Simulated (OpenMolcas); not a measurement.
## CHClFNOSi: single-point calculation (part 1 of 4)

CHClFNOSi, SMILES O=C=N[SiH](F)Cl, computed with CASSCF/ANO-RCC-VDZP, DKH2 (OpenMolcas 26.06).

The geometry comes from this level: PBE0-D4/def2-TZVP.

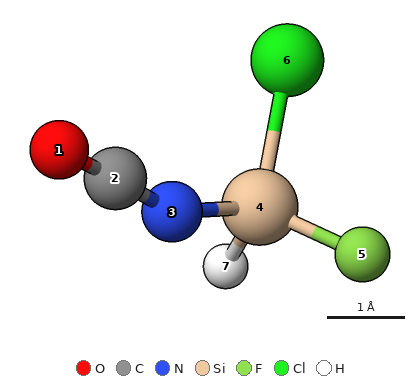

The structure as given in the input (ball-and-stick view, seen at a tilt; atoms are numbered from 1 in the order of the input).

Summary:

- outcome: converged
- total energy: −1018.143798 hartree
- CASSCF energy: −1018.143798 hartree
- basis functions: 97
- hardware: 1 thread of Intel Xeon @ 2.50GHz (Skylake/Cascade Lake), 176 GiB of memory available, shared host
- wall time: 33 s
- peak memory: 0.39 GiB

Notes:

Further notes kept with the run: an active orbital turned away from the chosen space.

The input:
```
* CHClFNOSi CASSCF
&GATEWAY
Coord=struct.xyz
Basis=ANO-RCC-MB
Group=NoSym
&SEWARD
&RASSCF
FileOrb=$CurrDir/step1.LocOrb
Alter=2
1 21 31
1 32 38
Spin=1
Nactel=2 0 0
Inactive=30
Ras2=2
OrbListing=Nothing
>>> COPY $Project.RunFile RUNFIL1
>>> COPY $Project.RasOrb INPORB
&GATEWAY
Coord=struct.xyz
Basis=ANO-RCC-VDZP
Group=NoSym
RICD
&SEWARD
>>> COPY $Project.RunFile RUNFIL2
&EXPBAS
&RASSCF
FileOrb=$Project.ExpOrb
Spin=1
Nactel=2 0 0
Inactive=30
Ras2=2
OrbListing=Nothing
```

File struct.xyz:
```
7

O      0.815200    -2.357500     1.658700
C      0.512200    -1.559700     0.874600
N      0.199300    -0.771000     0.028300
Si    -0.274200     0.722000    -0.596700
F      0.917700     1.292700    -1.464400
Cl    -0.652900     2.033600     0.904000
H     -1.456100     0.571700    -1.450200
```

Command:
```bash
export MOLCAS_MEM=1860
pymolcas step2.input > step2.log
```

The program's output:
```
--- Start Module: gateway ---

                                              &GATEWAY

                       available to each process: 1.9 GB of memory, 1 thread

++    Symmetry information:
      ---------------------

                    Character Table for C1

                             E
                    a        1  x, y, xy, Rz, z, xz, Ry, yz, Rx, I
--

++    Basis set information:
      ----------------------

      Basis set label: O.ANO-RCC...2S1P.

      Electronic valence basis set:
      ------------------
      Associated Effective Charge   8.000000 au
      Associated Actual Charge      8.000000 au
      Nuclear Model: Point charge

      Shell  nPrim  nBasis  Cartesian Spherical Contaminant
         s      14       2        X
         p       9       1        X

      Basis set label: C.ANO-RCC...2S1P.

      Electronic valence basis set:
      ------------------
      Associated Effective Charge   6.000000 au
      Associated Actual Charge      6.000000 au
      Nuclear Model: Point charge

      Shell  nPrim  nBasis  Cartesian Spherical Contaminant
         s      14       2        X
         p       9       1        X

      Basis set label: N.ANO-RCC...2S1P.

      Electronic valence basis set:
      ------------------
      Associated Effective Charge   7.000000 au
      Associated Actual Charge      7.000000 au
      Nuclear Model: Point charge

      Shell  nPrim  nBasis  Cartesian Spherical Contaminant
         s      14       2        X
         p       9       1        X

      Basis set label: SI.ANO-RCC...3S2P.

      Electronic valence basis set:
      ------------------
      Associated Effective Charge  14.000000 au
      Associated Actual Charge     14.000000 au
      Nuclear Model: Point charge

      Shell  nPrim  nBasis  Cartesian Spherical Contaminant
         s      17       3        X
         p      12       2        X

      Basis set label: F.ANO-RCC...2S1P.

      Electronic valence basis set:
      ------------------
      Associated Effective Charge   9.000000 au
      Associated Actual Charge      9.000000 au
      Nuclear Model: Point charge

      Shell  nPrim  nBasis  Cartesian Spherical Contaminant
         s      14       2        X
         p       9       1        X

      Basis set label: CL.ANO-RCC...3S2P.

      Electronic valence basis set:
      ------------------
      Associated Effective Charge  17.000000 au
      Associated Actual Charge     17.000000 au
      Nuclear Model: Point charge

      Shell  nPrim  nBasis  Cartesian Spherical Contaminant
         s      17       3        X
         p      12       2        X

      Basis set label: H.ANO-RCC...1S.

      Electronic valence basis set:
      ------------------
      Associated Effective Charge   1.000000 au
      Associated Actual Charge      1.000000 au
      Nuclear Model: Point charge

      Shell  nPrim  nBasis  Cartesian Spherical Contaminant
         s       8       1        X
--

++    Molecular structure info:
      -------------------------

                    ************************************************
                    **** Cartesian Coordinates / bohr, angstrom ****
                    ************************************************

     Center  Label                x              y              z                     x              y              z
        1      O1               1.540505      -4.455029       3.134489              0.815200      -2.357500       1.658700
        2      C2               0.967918      -2.947406       1.652754              0.512200      -1.559700       0.874600
        3      N3               0.376622      -1.456979       0.053479              0.199300      -0.771000       0.028300
        4      SI4             -0.518163       1.364382      -1.127600             -0.274200       0.722000      -0.596700
        5      F5               1.734202       2.442849      -2.767315              0.917700       1.292700      -1.464400
        6      CL6             -1.233802       3.842947       1.708312             -0.652900       2.033600       0.904000
        7      H7              -2.751630       1.080356      -2.740481             -1.456100       0.571700      -1.450200

                    ***************************************
                    *    InterNuclear Distances / bohr    *
                    ***************************************

               1 O1            2 C2            3 N3            4 SI4           5 F5            6 CL6
    1 O1       0.000000
    2 C2       2.190050        0.000000
    3 N3       4.453712        2.264660        0.000000
    4 SI4      7.501271        5.341378        3.186796        0.000000
    5 F5       9.080172        7.012778        5.000856        2.987458        0.000000
    6 CL6      8.864940        7.138596        5.781103        3.833774        5.549825        0.000000
    7 H7       9.142111        7.025555        4.902066        2.769555        4.688261        5.452290

               7 H7
    7 H7       0.000000

                    *******************************************
                    *    InterNuclear Distances / angstrom    *
                    *******************************************

               1 O1            2 C2            3 N3            4 SI4           5 F5            6 CL6
    1 O1       0.000000
    2 C2       1.158925        0.000000
    3 N3       2.356803        1.198406        0.000000
    4 SI4      3.969501        2.826536        1.686380        0.000000
    5 F5       4.805020        3.711002        2.646339        1.580894        0.000000
    6 CL6      4.691124        3.777582        3.059228        2.028746        2.936841        0.000000
    7 H7       4.837797        3.717764        2.594061        1.465585        2.480921        2.885228

               7 H7
    7 H7       0.000000

                    **************************************
                    *    Valence Bond Angles / degree    *
                    **************************************
                          Atom centers                 Phi
                      1 O1       2 C2       3 N3       177.57
                      5 F5       4 SI4      7 H7       108.99
--

            Nuclear Potential Energy            337.96176144 au

--- Stop Module: gateway /rc=_RC_ALL_IS_WELL_ ---

--- Start Module: seward ---

                                              &SEWARD

                       available to each process: 1.9 GB of memory, 1 thread

               SEWARD will generate:
                  Multipole Moment integrals up to order  2
                  Kinetic Energy integrals
                  Nuclear Attraction integrals (point charge)
                  One-Electron Hamiltonian integrals
                  Velocity integrals
                  Relativistic Douglas-Kroll-Hess integrals:
                    - Parametrization         : EXP
                    - DKH order of Hamiltonian: 2
                    - DKH order of Properties : 0
                         - multipole moment operators
                         - electric potential operators
                         - contact operators
                  Orbital angular momentum around (  0.1125   0.7445   0.3487 )
                  Velocity quadrupole around (  0.1125   0.7445   0.3487 )
                  Atomic mean-field integrals
                  Two-Electron Repulsion integrals

                   Integrals are discarded if absolute value <: 1.00E-14
                   Integral cutoff threshold is set to       <: 1.00E-16

            Nuclear Potential Energy            337.96176144 au

      Basis set specifications :
      Symmetry species         a
      Basis functions           39

--- Stop Module: seward /rc=_RC_ALL_IS_WELL_ ---
--- Module seward spent 5 seconds ---

--- Start Module: rasscf ---

                                              &RASSCF

                       available to each process: 1.9 GB of memory, 1 thread

      Header of the ONEINT file:
      --------------------------

      OrdInt status: non-squared

      Cartesian coordinates in angstrom:
      -----------------------------------------------------
      No.  Label        X            Y            Z
      -----------------------------------------------------
       1   O1         0.81520000  -2.35750000   1.65870000
       2   C2         0.51220000  -1.55970000   0.87460000
       3   N3         0.19930000  -0.77100000   0.02830000
       4   SI4       -0.27420000   0.72200000  -0.59670000
       5   F5         0.91770000   1.29270000  -1.46440000
       6   CL6       -0.65290000   2.03360000   0.90400000
       7   H7        -1.45610000   0.57170000  -1.45020000
      -----------------------------------------------------
      Nuclear repulsion energy =  337.96176144

++    Wave function specifications:
      -----------------------------

      Number of closed shell electrons          60
      Number of electrons in active shells       2
      Max number of holes in RAS1 space          0
      Max nr of electrons in RAS3 space          0
      Number of inactive orbitals               30
      Number of active orbitals                  2
      Number of secondary orbitals               7
      Spin quantum number                      0.0
      State symmetry                             1
--

++    Orbital specifications:
      -----------------------

      Symmetry species                           1
                                                 a
      Frozen orbitals                            0
      Inactive orbitals                         30
      Active orbitals                            2
      RAS1 orbitals                              0
      RAS2 orbitals                              2
      RAS3 orbitals                              0
      Secondary orbitals                         7
      Deleted orbitals                           0
      Number of basis functions                 39
--

++    CI expansion specifications:
      ----------------------------

      Number of CSFs                             3
      Number of spin combinations                3
      Number of determinants                     4
      Number of root(s) required                 1
      Root chosen for geometry opt.              1
      CI root used                               1

      highest root included in the CI            1
      max. size of the explicit Hamiltonian      3
--

++    Optimization specifications:
      ----------------------------

      RASSCF algorithm: Conventional
      Maximum number of macro iterations       200
      Maximum number of SX iterations          100
      Threshold for RASSCF energy            1.000E-08
      Threshold for max MO rotation          1.000E-01
      Threshold for max BLB element          1.000E-04
      Level shift parameter                  5.000E-01
      Make Quasi-Newton update
--

      The MO-coefficients are taken from the file:
      step1.LocOrb
      Title:Localised orbitals

      Total molecular charge    0.00

      Molecular orbitals exchanged:
        In symmetry  1 :  21  31
        In symmetry  1 :  32  38

      ************************************************************************************************************************
      *                                            Wave function control section                                             *
      ************************************************************************************************************************

                                         RASSCF iterations: Energy and convergence statistics
                                         ----------------------------------------------------
```
